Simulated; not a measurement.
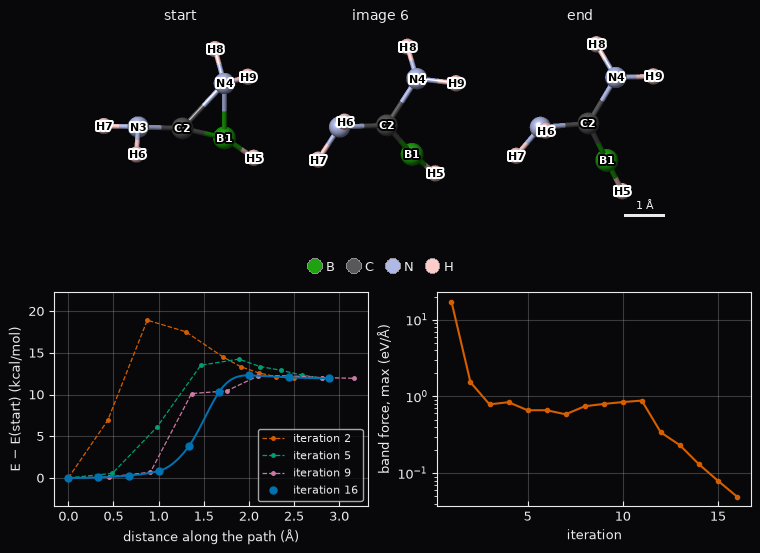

A search for the minimum-energy path of CH₅BN₂ by the nudged elastic band. Images are numbered from 0 (start) to 8 (end). The plot follows the band through its iterations. Style: ball-and-stick. Shown at a tilt.

Method: RKS B3LYP/def2-SVP. Set-up: 7 movable images; climbing image; force threshold 0.05 eV/Å; iteration limit 60; starting path through a guess of the saddle point.

How did the profile develop, and is the result final?

Answer. The result is final at these settings. The band converged in 16 iterations. The largest component of the band force went from 17 to 0.05 eV/Å. The climbing image converged on the top of the path. Its vibrational analysis gives one imaginary mode (136i cm⁻¹), as a transition state must have. So low a barrier is close to what the force threshold can resolve. The first iteration put the highest image at 72.3 kcal/mol. Forward barrier 12.3 kcal/mol, backward barrier 0.3 kcal/mol, with image 6 at the top; the reaction energy is +11.9 kcal/mol.

Wall times: B3LYP/def2-SVP vibrational analysis, 81 s; B3LYP/def2-SVP path search (9 atoms), 4.1 min. They ran on one thread of Arm Neoverse V2. Each time covers all that its run computed. The hosts were shared, and the program was a development build.
